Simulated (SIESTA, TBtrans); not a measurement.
# 4 layers of LiF(001) between Fe(100) leads (relaxed at zero bias, lead layers held): electron transport, part 2 of 5

Aim: how much does the transmission of 4 layers of LiF(001) between Fe(100) leads (relaxed at zero bias, lead layers held) hang on the level of theory, and what does each level cost? The current runs along the third cell vector; the first and last atoms are layers of the leads.

SIESTA 5.4.2 and TBtrans 5.4.2; PBE, numerical atomic orbitals (DZP), PseudoDojo norm-conserving files converted to PSML; other levels are named step by step (the session's first sound run).

So far. Step 2 (Relaxing the channel): The path lists 3 of the run's 4 geometries; the energy of the last one is missing from the table. From the first geometry to the last the energy changes by -0.0697 eV.

**3. The electrode**

This step: PBE, numerical atomic orbitals (DZP), PseudoDojo norm-conserving files converted to PSML; periodic bulk run (SIESTA 5.4.2).

System of this step: principal layer of the lead. The cell holds 6 atoms: 6 Fe. Its edges and angles: a = 2.830 Å, b = 2.830 Å, c = 8.490 Å, α = 90.0°, β = 90.0°, γ = 90.0°. The structure's axis is c.

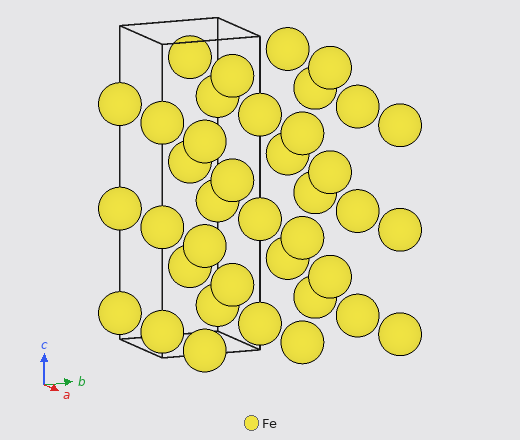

The cell of this step (iron yellow). 2×2×1 cells are drawn. Some periodic images of atoms are drawn too.

The half-infinite leads enter through self-energies, which come from the Hamiltonian of one bulk principal layer. This run also gives the lead's Fermi level, to which the junction is matched.

File ELEC.fdf:

```
SystemLabel ELEC
NumberOfAtoms 6
NumberOfSpecies 3
%block ChemicalSpeciesLabel
  1 26 Fe
  2 9 F
  3 3 Li
%endblock ChemicalSpeciesLabel
LatticeConstant 1.0 Ang
%block LatticeVectors
  2.830000 0.000000 0.000000
  0.000000 2.830000 0.000000
  0.000000 0.000000 8.490000
%endblock LatticeVectors
AtomicCoordinatesFormat Ang
%block AtomicCoordinatesAndAtomicSpecies
  0.000000 0.000000 0.707500 1
  1.415000 1.415000 2.122500 1
  0.000000 0.000000 3.537500 1
  1.415000 1.415000 4.952500 1
  0.000000 0.000000 6.367500 1
  1.415000 1.415000 7.782500 1
%endblock AtomicCoordinatesAndAtomicSpecies
%block DM.InitSpin
  1 2.50
  2 2.50
  3 2.50
  4 2.50
  5 2.50
  6 2.50
%endblock DM.InitSpin
XC.Functional GGA
XC.Authors PBE
PAO.BasisSize DZP
PAO.EnergyShift 0.01 Ry
PAO.SplitNorm 0.15
Mesh.Cutoff 300 Ry
ElectronicTemperature 300 K
Spin polarized
MaxSCFIterations 200
SCF.MustConverge true
SCF.DM.Tolerance 0.0001
SCF.H.Tolerance 0.001 eV
SCF.Mixer.Method Pulay
SCF.Mixer.Weight 0.05
SCF.Mixer.History 10
WriteMullikenPop 1
PAO.Polarization.NonPerturbative true
%block kgrid.MonkhorstPack
  10 0 0 0.0
  0 10 0 0.0
  0 0 12 0.0
%endblock kgrid.MonkhorstPack
Diag.ParallelOverK true
TS.HS.Save true
TS.DE.Save true
```

Run with:

```console
OMP_NUM_THREADS=1 mpirun -n 4 siesta ELEC.fdf > periodic.lead.out
```

The program printed:

```text
[set-up: chosen lines alone; mixer, timer, moment and ruler lines and repeats of a warning are left out throughout]
                           *  WELCOME TO SIESTA  *
reinit: Reading from file ELEC.fdf
reinit: System Label: ELEC
Semicore shell(s) with  8 electrons included in the valence for Fe
Semicore shell(s) with  2 electrons included in the valence for Li
%block PAO.Basis                 # Define Basis set
# WARNING: This information might be incomplete!
Fe                    5                    # Species label, number of l-shells
 n=3   0   1                         # n, l, Nzeta
   2.379
   1.000
 n=4   0   2                         # n, l, Nzeta
   6.575      4.796
   1.000      1.000
 n=3   1   1                         # n, l, Nzeta
   2.635
   1.000
 n=4   1   1                         # n, l, Nzeta
   6.575
   1.000
 n=3   2   2                         # n, l, Nzeta
   4.098      2.575
   1.000      1.000
F                     3                    # Species label, number of l-shells
 n=2   0   2                         # n, l, Nzeta
   3.215      2.050
   1.000      1.000
 n=2   1   2                         # n, l, Nzeta
   3.929      2.489
   1.000      1.000
 n=3   2   1                         # n, l, Nzeta
   3.929
   1.000
Li                    3                    # Species label, number of l-shells
 n=1   0   1                         # n, l, Nzeta
   2.447
   1.000
 n=2   0   2                         # n, l, Nzeta
   8.986      6.783
   1.000      1.000
 n=2   1   1                         # n, l, Nzeta
   8.986
   1.000
%endblock PAO.Basis
siesta: System type = bulk
initatomlists: Number of atoms, orbitals, and projectors:      6   114   108
redata: Spin configuration                          = collinear
redata: Mesh Cutoff                                 =   300.0000 Ry
redata: Max. number of SCF Iter                     =      200
Total number of electrons:    96.000000
siesta: k-grid: Number of k-points = 660
Attempting to read DM from file... Failed...
InitMesh: MESH = 30 x 30 x 90 = 81000
InitMesh: Mesh cutoff (required, used) =   300.000   310.579 Ry
[...]
iscf     Eharris(eV)        E_KS(eV)     FreeEng(eV)     dDmax    Ef(eV) dHmax(eV)
   scf:    1   -20381.368298   -20440.048893   -20440.059982  0.475369 -2.209516 11.373366
   scf:    2   -20449.030951   -20444.652220   -20444.663832  0.043651 -2.574338  9.788418
   scf:    3   -20460.742463   -20457.815958   -20457.829180  0.236741 -4.831752  0.725207
   scf:    4   -20457.658562   -20457.832666   -20457.846517  0.024425 -4.557237  0.845384
   scf:    5   -20458.079377   -20457.949096   -20457.963092  0.040020 -4.646375  0.310153
   scf:    6   -20457.978146   -20457.968395   -20457.982692  0.007377 -4.706254  0.057477
   scf:    7   -20457.971244   -20457.969821   -20457.984120  0.006964 -4.715805  0.030368
   scf:    8   -20457.968798   -20457.969661   -20457.984009  0.001794 -4.732223  0.047892
   scf:    9   -20457.970149   -20457.970004   -20457.984333  0.000801 -4.723089  0.004261
   scf:   10   -20457.970005   -20457.970004   -20457.984333  0.000055 -4.722985  0.003938
   scf:   11   -20457.969986   -20457.969996   -20457.984327  0.000164 -4.723678  0.007898
   scf:   12   -20457.970039   -20457.970021   -20457.984336  0.000212 -4.721644  0.001586
   scf:   13   -20457.970009   -20457.970016   -20457.984332  0.000209 -4.723428  0.004459
   scf:   14   -20457.970027   -20457.970022   -20457.984336  0.000182 -4.722310  0.000345
   scf:   15   -20457.970022   -20457.970022   -20457.984336  0.000004 -4.722329  0.000366
SCF Convergence by DM+H criterion
max |DM_out - DM_in|         :     0.0000037470
max |H_out - H_in|      (eV) :     0.0003657904
SCF cycle converged after 15 iterations
[...]
siesta: E_KS(eV) =           -20457.9700
[...]
Max    0.000000    constrained
[...]
siesta: Final energy (eV):
siesta:  Band Struct. =   -3498.850355
siesta:       Kinetic =    9405.909845
siesta:       Hartree =    4999.232672
siesta:         Edftu =       0.000000
siesta:       Eso     =       0.000000
siesta:    Ext. field =       0.000000
siesta:         Exch. =   -2746.903527
siesta:         Corr. =    -157.600973
siesta:     Bulk bias =       0.000000
siesta:   Exch.-corr. =   -2904.504501
siesta:  Ion-electron =  -19987.066088
siesta:       Ion-ion =  -11971.541950
siesta:       Ekinion =       0.000000
siesta: D3 dispersion =       0.000000
siesta:         Total =  -20457.970022
siesta:         Fermi =      -4.722329
[...]
WARNING: BASIS_ENTHALPY and BASIS_HARRIS_ENTHALPY files are deprecated. They will be removed in future releases.
[...]
Mulliken Atomic Populations:
Atom #   charge [q] valence [e]      Sz [e]  Species
     1     0.000000   16.000000    2.231032  Fe
     2    -0.000000   16.000000    2.231032  Fe
     3     0.000000   16.000000    2.231032  Fe
     4    -0.000000   16.000000    2.231032  Fe
     5     0.000000   16.000000    2.231032  Fe
     6    -0.000000   16.000000    2.231032  Fe
-------------------------------------------
 Total     0.000000               13.386195
[...]
Job completed
Job completed
```

The job ended after 55 s (4 MPI ranks of Arm Neoverse V2, shared host; peak memory 0.77 GiB).

Numbers from this step:

```yaml
free_energy: -20457.9843 eV
fermi_energy: -4.722 eV
orbitals: 114
largest_coupling_past_the_next_principal_layer: 0 eV
```

Mulliken moment by atom:

| atom | Mulliken moment (μB) |
| --- | --- |
| Fe1 | 2.23 |
| Fe2 | 2.23 |
| Fe3 | 2.23 |
| Fe4 | 2.23 |
| Fe5 | 2.23 |
| Fe6 | 2.23 |

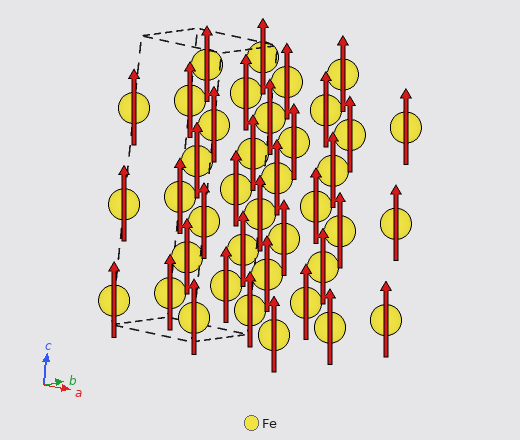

Mulliken moment as arrows, the longest 2.23 μB. Up and down stand for the sign. Arrows give size and sign along the axis of quantisation, drawn up and down the page. 2×2×1 cells are drawn. Some periodic images of atoms are drawn too.

SIESTA lists orbital radii in bohr. The longest on the lead's atoms, 6.58 bohr, is 3.48 Å, so two such orbitals overlap up to 6.96 Å; the nearest atoms of layers two apart are 10.11 Å apart. The projectors of the pseudopotentials let the Hamiltonian reach a little farther than the overlap.

The open system couples each principal layer to its neighbours alone. The stored Hamiltonian has no element past the next layer.

(Continued in part 3 of 5.)

[Logs are printed without paths, hosts, clocks, repeated set-up lines and the standing remarks that a program may print on its own settings, such as how far it seeks lower states.]

[Hosts, paths, dates, database ids (printed as entryN), source tags and the programs' standing remarks are cut or masked in the printed files.]

[The hand estimate by Mott's formula is printed only where it lies within 25 % of the full integral.]
